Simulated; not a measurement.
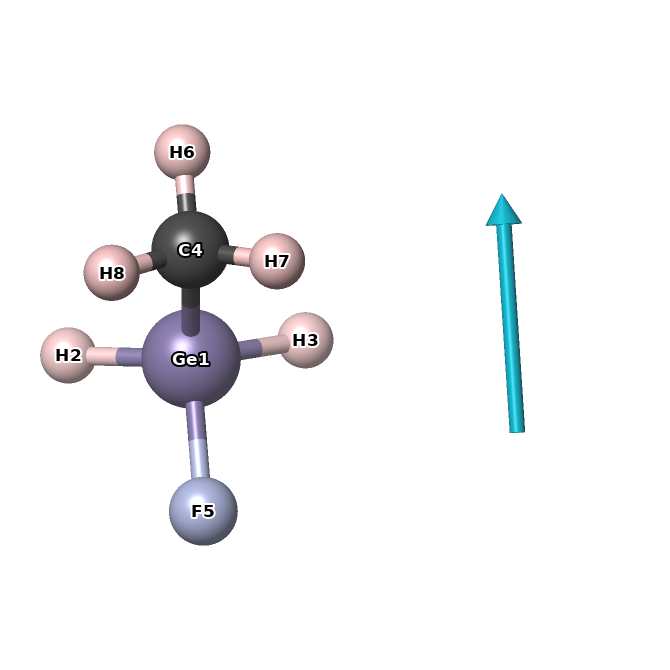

The arrow beside the molecule shows the direction of the dipole moment, from the negative to the positive end (its length means nothing). Computed geometry: PBE0-D4/def2-TZVP optimisation. Method: RKS PBE0-D4/def2-TZVP.

Question: How large is the dipole moment?

Answer: 2.47 D; it points from the side of F5 to the side of H6 (the outermost atoms at the two ends).

Run time: the PBE0-D4/def2-TZVP relaxation behind this (8 atoms in its input) took 16 s of wall time on 4 threads of Intel Xeon at 2.5 GHz. The host was shared, and the program was a development build.
